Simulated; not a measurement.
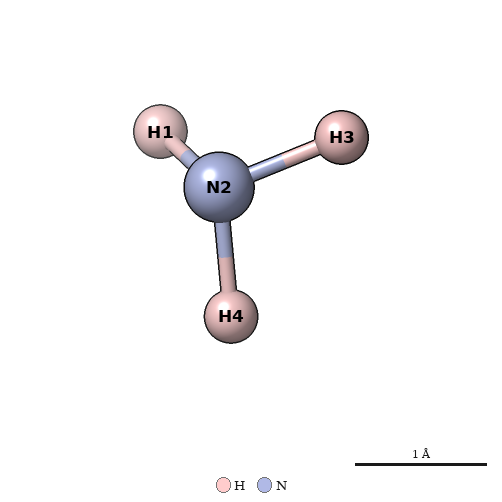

Orthographic view. Depth is shown by fading: the farther an atom, the more it takes the colour of the background. The geometry was computed by an optimisation with PBE0-D4/def2-TZVP.

Give the geometry as a Z-matrix, atoms in numerical order, with these reference atoms: 2 to 1; 3 to 2, 1; 4 to 2, 3, 1.

```
H  
N    1   1.013
H    2   1.013   1   107.1
H    2   1.013   3   107.1   1   114.5
```

Time and hardware: the PBE0-D4/def2-TZVP relaxation behind this (4 atoms in its input) took 0.65 s on 4 threads of Arm Neoverse V2. The host was shared with other jobs. The program was a development build.
